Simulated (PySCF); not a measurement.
# C3H10P2Si2: a tour of settings

Which settings matter for C3H10P2Si2 (`C=CC[SiH]1P[SiH2]P1`)?

Computed with PySCF 2.14.0, with density-fitted response routines of our own, on a single molecule in the gas phase. Atoms count from 0, in the outputs and in this text.

### 1 The starting structure

17 atoms, charge 0, multiplicity 1; geometry from: GFN2-xTB.

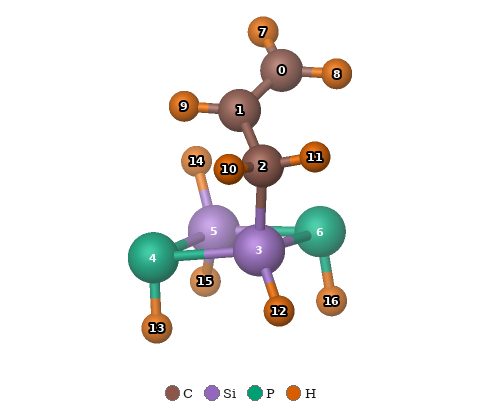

As it starts; carbon brown, silicon purple, phosphorus teal, hydrogen orange, atoms numbered.

### 2 Shielding tensors: B97-D/pcSseg-1

What the job is given:

```
{"job": {"kind": "nmr", "xc": "B97-D", "basis": "pcSseg-1", "pop": false, "scf": {"guess": "random", "max_cycle": 51}}, "charge": 0, "multiplicity": 1}
C     -2.197932     0.803013     0.920355
C     -1.645339     0.493553    -0.240551
C     -1.341374    -0.894448    -0.677823
Si     0.499548    -1.216015    -0.275357
P      1.711792     0.505579    -1.133621
Si     1.834975     1.107329     1.048851
P      0.768498    -0.690761     1.918556
H     -2.369587     1.823062     1.218988
H     -2.525534     0.040183     1.608251
H     -1.321804     1.273909    -0.920379
H     -1.514734    -1.013217    -1.745408
H     -1.958954    -1.612943    -0.142150
H      0.975016    -2.547445    -0.670232
H      2.908236    -0.188436    -1.130905
H      1.038826     2.310610     1.272772
H      3.210497     1.260338     1.522377
H      1.920872    -1.442279     2.065829
```

With the program's defaults for keys left out, this is: GIAO B97-D/pcSseg-1 NMR shielding, non-relativistic, gas phase.

On the command line:

```console
$ OMP_NUM_THREADS=1 python probes_run.py task.json out
```

The driver reads the jobs from task.json and runs them one after another.

The program printed, shortened:

```text
start from random orthonormal orbitals
final grid: 135048 points
cycle   1  E = -1203.5982459450  dE = -7.660e+02  |g| = 3.998e+01  |ddm| = 2.651e+02
cycle   2  E = -505.2075426537  dE =  6.984e+02  |g| = 3.360e+01  |ddm| = 1.247e+02
cycle   3  E = -1181.1849587332  dE = -6.760e+02  |g| = 1.939e+01  |ddm| = 1.223e+02
cycle   4  E = -1307.7056559800  dE = -1.265e+02  |g| = 1.299e+01  |ddm| = 3.636e+01
cycle   5  E = -1315.1024148895  dE = -7.397e+00  |g| = 6.728e+00  |ddm| = 4.153e+01
cycle   6  E = -1284.5299839239  dE =  3.057e+01  |g| = 1.290e+01  |ddm| = 4.103e+01
cycle   7  E = -1297.6670983141  dE = -1.314e+01  |g| = 1.191e+01  |ddm| = 8.752e+00
cycle   8  E = -1300.3360848819  dE = -2.669e+00  |g| = 1.170e+01  |ddm| = 2.175e+00
cycle   9  E = -1300.5509879861  dE = -2.149e-01  |g| = 1.168e+01  |ddm| = 7.916e-01
cycle  10  E = -1300.8558240389  dE = -3.048e-01  |g| = 1.180e+01  |ddm| = 2.822e+00
[... 9 cycles left out ...]
cycle  20  E = -1381.7286509724  dE =  2.554e-02  |g| = 5.785e-01  |ddm| = 1.849e+00
cycle  21  E = -1381.8463249007  dE = -1.177e-01  |g| = 1.027e-01  |ddm| = 1.228e+00
cycle  22  E = -1381.8469497558  dE = -6.249e-04  |g| = 9.506e-02  |ddm| = 2.081e-01
cycle  23  E = -1381.8494736893  dE = -2.524e-03  |g| = 1.779e-02  |ddm| = 1.093e-01
cycle  24  E = -1381.8495460131  dE = -7.232e-05  |g| = 9.603e-03  |ddm| = 4.415e-02
cycle  25  E = -1381.8495790271  dE = -3.301e-05  |g| = 1.307e-03  |ddm| = 1.881e-02
cycle  26  E = -1381.8495795439  dE = -5.168e-07  |g| = 2.882e-04  |ddm| = 2.286e-03
cycle  27  E = -1381.8495795660  dE = -2.205e-08  |g| = 1.358e-04  |ddm| = 7.450e-04
cycle  28  E = -1381.8495795725  dE = -6.548e-09  |g| = 3.316e-05  |ddm| = 2.889e-04
cycle  29  E = -1381.8495795729  dE = -3.490e-10  |g| = 8.286e-06  |ddm| = 6.413e-05
converged SCF energy = -1381.8495795729

GIAO shielding tensors (ppm)
atom      isotropic    diamagn.    paramagn.     s11        s22        s33       span
  0 C       61.759     253.312    -191.553    -41.306     73.911    152.672    193.978
  1 C       49.110     259.279    -210.169    -61.166     50.600    157.896    219.062
  2 C      152.579     252.714    -100.135    143.906    149.889    163.942     20.037
  3 Si     358.281     882.502    -524.221    290.213    377.323    407.306    117.092
  4 P      514.561     970.082    -455.521    344.288    590.357    609.039    264.751
  5 Si     402.592     881.463    -478.871    365.189    417.652    424.935     59.746
  6 P      517.716     970.068    -452.352    341.078    593.341    618.729    277.651
  7 H       26.217      30.471      -4.254     22.901     25.939     29.810      6.908
  8 H       26.169      31.640      -5.471     21.974     25.955     30.578      8.604
  9 H       25.303      33.715      -8.413     23.199     24.833     27.875      4.676
 10 H       29.723      30.651      -0.927     26.242     27.456     35.471      9.229
 11 H       30.066      31.577      -1.512     26.406     28.060     35.731      9.326
 12 H       26.309      30.939      -4.630     22.788     25.050     31.089      8.302
 13 H       29.224      31.730      -2.506     26.723     27.086     33.863      7.140
 14 H       27.335      30.713      -3.378     24.699     25.441     31.866      7.166
 15 H       26.865      29.864      -2.999     23.893     24.398     32.304      8.411
 16 H       29.319      31.723      -2.404     26.491     27.461     34.005      7.514
```

Wall time 86 s (1 thread of Arm Neoverse V1, shared host); peak memory 0.78 GiB.

Despite a poor start guess, the SCF converged in 29 cycles.

The references, computed at this level on geometries of the same kind, shield at (ppm): ¹H TMS 31.85, ¹³C TMS 181.8, ²⁹Si TMS 343.2, ³¹P PH3 594.0. Their shielding less the atom's gives the shift. The references are single molecules in the gas phase, so shifts against H2O, NH3, PH3, H3PO4 or CFCl3 are not on the usual liquid scales and can be off by tens of ppm. Atoms listed in one row are averaged.

| atoms | environment | σ (ppm) | δ (ppm) |
| --- | --- | --- | --- |
| C1 | alkene CH | 49.1 | 132.7 |
| C0 | terminal =CH2 carbon | 61.8 | 120.0 |
| C2 | allylic sp3 CH2 bonded to Si | 152.6 | 29.2 |
| H9 | hydrogen on an alkene CH | 25.30 | 6.55 |
| H8 | hydrogen on a terminal =CH2 carbon | 26.17 | 5.68 |
| H7 | hydrogen on a terminal =CH2 carbon | 26.22 | 5.63 |
| H12 | hydrogen on a silicon bonded to C, 2 P, in a 4-membered ring | 26.31 | 5.54 |
| H15 | hydrogen on a silicon bonded to 2 P, in a 4-membered ring | 26.86 | 4.98 |
| H14 | hydrogen on a silicon bonded to 2 P, in a 4-membered ring | 27.34 | 4.51 |
| H13, H16 | hydrogen on a phosphorus bonded to 2 Si, in a 4-membered ring | 29.27 | 2.58 |
| H10, H11 | hydrogen on an allylic sp3 CH2 bonded to Si | 29.89 | 1.95 |
| Si3 | silicon bonded to C, 2 P, H, in a 4-membered ring | 358.3 | -15.1 |
| Si5 | silicon bonded to 2 P, 2 H, in a 4-membered ring | 402.6 | -59.4 |
| P4, P6 | phosphorus bonded to 2 Si, H, in a 4-membered ring | 516.1 | 77.9 |

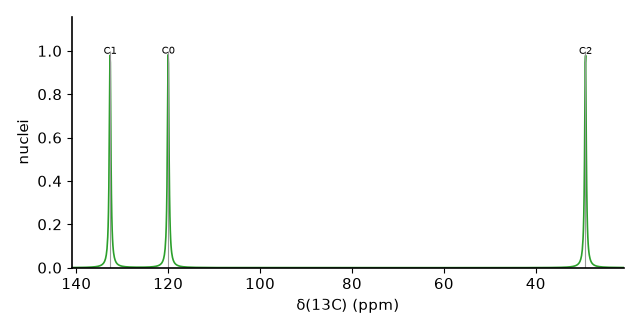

¹³C lines at the computed shifts, without couplings. Lines are broadened to a width of 0.41 ppm (Lorentzian).

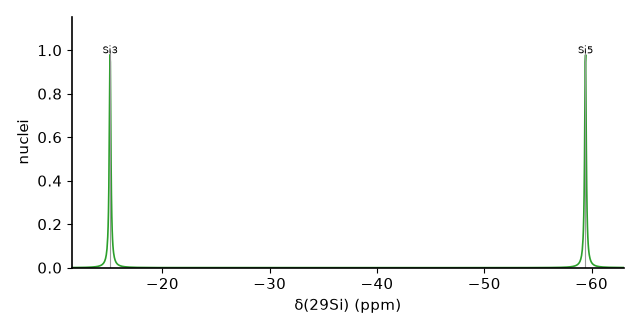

²⁹Si lines at the computed shifts, without couplings. Lines are broadened to a width of 0.18 ppm (Lorentzian).

Ring of atoms Si3, P4, Si5, P6: NICS(0) 2.5, NICS(1) -0.2, NICS(1)zz 11.0 ppm (means of both faces). The ring holds saturated atoms, so no π current runs round it: these values come from its σ bonds, any local π bonds and neighbouring rings, and say nothing of aromaticity.

The two faces differ (NICS(1)zz 15.2 and 6.9 ppm, in the same order).

In rings of three or four atoms NICS is ruled by the nearby σ bonds, so it says little on aromaticity.

The fields below are evaluated on a grid from the run's orbitals.

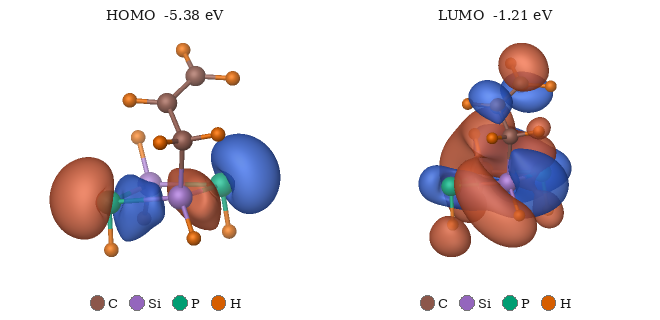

B97-D/pcSseg-1 orbitals near the gap, drawn at the value that encloses 70 % of each; the two colours are the two signs.

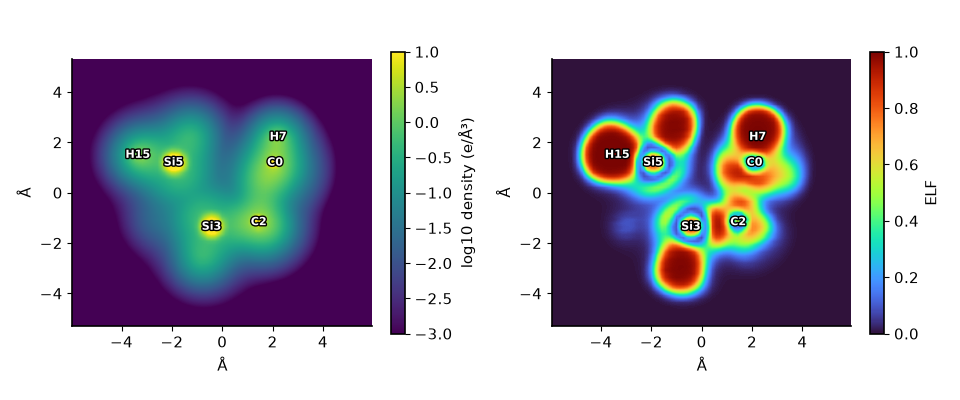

Density (left) and ELF (right) in a plane through or near 6 of the atoms.

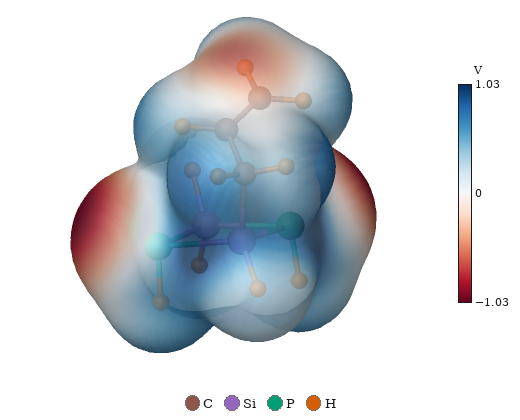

The potential that a unit positive charge feels on the 0.002 e/bohr³ surface, from -0.95 V near P6 to 1.03 V near H12.

### 3 Shielding tensors: PBE0/6-311G**

What the job is given:

```
{"job": {"kind": "nmr", "xc": "PBE0", "basis": "6-311G**", "pop": false, "scf": {"max_cycle": 73}}, "charge": 0, "multiplicity": 1}
C     -1.978139     0.722712     0.828320
C     -1.480805     0.444198    -0.216496
C     -1.207237    -0.805003    -0.610041
Si     0.449593    -1.094414    -0.247821
P      1.540613     0.455021    -1.020259
Si     1.651478     0.996596     0.943966
P      0.691648    -0.621685     1.726700
H     -2.132628     1.640756     1.097089
H     -2.272981     0.036165     1.447426
H     -1.189624     1.146518    -0.828341
H     -1.363261    -0.911895    -1.570867
H     -1.763059    -1.451649    -0.127935
H      0.877514    -2.292700    -0.603209
H      2.617412    -0.169592    -1.017815
H      0.934943     2.079549     1.145495
H      2.889447     1.134304     1.370139
H      1.728785    -1.298051     1.859246
```

Level: GIAO PBE0/6-311G** NMR shielding, non-relativistic, gas phase.

The program printed:

```text
final grid: 135048 points
cycle   1  E = -1381.0972294715  dE =  2.725e+00  |g| = 5.930e-01  |ddm| = 3.669e+00
cycle   2  E = -1381.0824958365  dE =  1.473e-02  |g| = 6.195e-01  |ddm| = 1.240e+00
cycle   3  E = -1381.1785659043  dE = -9.607e-02  |g| = 8.308e-02  |ddm| = 8.010e-01
cycle   4  E = -1381.1800995107  dE = -1.534e-03  |g| = 3.549e-02  |ddm| = 1.635e-01
cycle   5  E = -1381.1803987387  dE = -2.992e-04  |g| = 8.867e-03  |ddm| = 4.865e-02
cycle   6  E = -1381.1804174632  dE = -1.872e-05  |g| = 2.757e-03  |ddm| = 1.357e-02
cycle   7  E = -1381.1804194990  dE = -2.036e-06  |g| = 5.234e-04  |ddm| = 4.430e-03
cycle   8  E = -1381.1804195701  dE = -7.115e-08  |g| = 1.001e-04  |ddm| = 9.386e-04
cycle   9  E = -1381.1804195728  dE = -2.690e-09  |g| = 3.533e-05  |ddm| = 2.246e-04
cycle  10  E = -1381.1804195732  dE = -3.747e-10  |g| = 6.772e-06  |ddm| = 6.020e-05
converged SCF energy = -1381.1804195732

GIAO shielding tensors (ppm)
atom      isotropic    diamagn.    paramagn.     s11        s22        s33       span
  0 C       89.997     251.817    -161.820    -11.781    100.161    181.609    193.390
  1 C       80.606     260.440    -179.835    -35.046     81.204    195.659    230.706
  2 C      185.810     248.794     -62.984    174.829    184.149    198.452     23.624
  3 Si     386.649     880.708    -494.059    321.265    404.009    434.673    113.408
  4 P      680.595     970.744    -290.149    619.334    679.361    743.090    123.756
  5 Si     438.963     882.925    -443.962    402.975    454.300    459.613     56.638
  6 P      683.436     970.456    -287.020    620.235    683.748    746.326    126.092
  7 H       29.700      34.873      -5.174     26.017     29.471     33.612      7.595
  8 H       29.589      34.740      -5.151     24.540     29.169     35.058     10.518
  9 H       28.179      36.693      -8.514     25.650     27.470     31.416      5.766
 10 H       33.933      34.113      -0.180     29.672     31.089     41.038     11.365
 11 H       34.308      34.733      -0.426     29.423     31.499     42.002     12.579
 12 H       28.327      32.872      -4.545     24.627     26.097     34.256      9.628
 13 H       33.599      35.142      -1.543     29.044     30.601     41.153     12.108
 14 H       29.671      33.279      -3.608     26.335     27.045     35.634      9.299
 15 H       29.034      33.277      -4.242     25.264     25.939     35.900     10.636
 16 H       33.618      35.116      -1.498     28.631     30.884     41.340     12.709
```

It took 34 s on 1 thread of Arm Neoverse V1, shared host; peak memory 0.99 GiB.

All coordinates were scaled by 0.9, so these values belong to a distorted geometry and are kept out of the summary. Its HOMO lies at -6.24 eV, against -5.38 eV in step 2 (B97-D/pcSseg-1), a different level, so the two don't compare directly.

### 4 Shielding tensors: CAM-B3LYP/cc-pVDZ

What the job is given:

```
{"job": {"kind": "nmr", "xc": "CAM-B3LYP", "basis": "cc-pVDZ", "pop": false}, "charge": 0, "multiplicity": 1}
C     -2.197932     0.803013     0.920355
C     -1.645339     0.493553    -0.240551
C     -1.341374    -0.894448    -0.677823
Si     0.499548    -1.216015    -0.275357
P      1.711792     0.505579    -1.133621
Si     1.834975     1.107329     1.048851
P      0.768498    -0.690761     1.918556
H     -2.369587     1.823062     1.218988
H     -2.525534     0.040183     1.608251
H     -1.321804     1.273909    -0.920379
H     -1.514734    -1.013217    -1.745408
H     -1.958954    -1.612943    -0.142150
H      0.975016    -2.547445    -0.670232
H      2.908236    -0.188436    -1.130905
H      1.038826     2.310610     1.272772
H      3.210497     1.260338     1.522377
H      1.920872    -1.442279     2.065829
```

Method: GIAO CAM-B3LYP/cc-pVDZ NMR shielding, non-relativistic, gas phase.

The program printed:

```text
coarse grid: 15960 points
cycle   1  E = -1381.8960518854  dE =  7.966e-01  |g| = 3.427e-01  |ddm| = 7.272e+00
cycle   2  E = -1381.9153337569  dE = -1.928e-02  |g| = 2.709e-01  |ddm| = 1.510e+00
cycle   3  E = -1381.9379061416  dE = -2.257e-02  |g| = 3.033e-02  |ddm| = 6.534e-01
cycle   4  E = -1381.9382117419  dE = -3.056e-04  |g| = 1.692e-02  |ddm| = 9.875e-02
cycle   5  E = -1381.9382934134  dE = -8.167e-05  |g| = 4.108e-03  |ddm| = 3.843e-02
cycle   6  E = -1381.9382984644  dE = -5.051e-06  |g| = 1.507e-03  |ddm| = 9.325e-03
final grid: 135048 points
cycle   7  E = -1381.9609527474  dE = -1.216e-05  |g| = 3.678e-03  |ddm| = 3.557e-02
cycle   8  E = -1381.9609524416  dE =  3.059e-07  |g| = 3.925e-03  |ddm| = 1.379e-02
cycle   9  E = -1381.9609566524  dE = -4.211e-06  |g| = 4.363e-04  |ddm| = 6.842e-03
cycle  10  E = -1381.9609566997  dE = -4.725e-08  |g| = 1.054e-04  |ddm| = 8.564e-04
cycle  11  E = -1381.9609567034  dE = -3.715e-09  |g| = 2.651e-05  |ddm| = 3.055e-04
cycle  12  E = -1381.9609567037  dE = -2.844e-10  |g| = 6.753e-06  |ddm| = 7.279e-05
converged SCF energy = -1381.9609567037

GIAO shielding tensors (ppm)
atom      isotropic    diamagn.    paramagn.     s11        s22        s33       span
  0 C       79.427     254.554    -175.127    -26.753     93.046    171.988    198.742
  1 C       66.191     256.080    -189.889    -48.267     69.371    177.470    225.737
  2 C      171.783     246.419     -74.636    165.904    167.146    182.299     16.395
  3 Si     435.437     885.410    -449.973    378.148    449.486    478.676    100.528
  4 P      590.519     970.475    -379.955    445.250    654.811    671.497    226.247
  5 Si     475.283     883.606    -408.324    444.099    488.562    493.186     49.087
  6 P      592.717     970.563    -377.846    442.799    656.250    679.102    236.303
  7 H       26.208      30.916      -4.707     22.710     25.977     29.937      7.227
  8 H       26.125      32.552      -6.428     21.646     25.948     30.780      9.134
  9 H       25.167      34.196      -9.030     22.658     24.946     27.896      5.238
 10 H       29.844      29.497       0.347     26.422     27.301     35.811      9.389
 11 H       30.057      30.772      -0.716     26.280     28.042     35.849      9.569
 12 H       26.449      31.151      -4.702     22.886     24.814     31.647      8.762
 13 H       29.728      31.531      -1.803     26.952     27.397     34.834      7.883
 14 H       27.362      31.917      -4.555     24.520     25.325     32.240      7.719
 15 H       27.031      30.087      -3.056     23.893     24.327     32.874      8.981
 16 H       29.796      31.579      -1.784     26.810     27.612     34.966      8.156
```

Wall time 32 s (1 thread of Arm Neoverse V1, shared host); peak memory 0.85 GiB.

Key values: δ C1 132.3, C0 119.1, C2 26.7, Si3 -16.8, H9 6.62, H8 5.67 ppm.

[end of part 1 of 2]
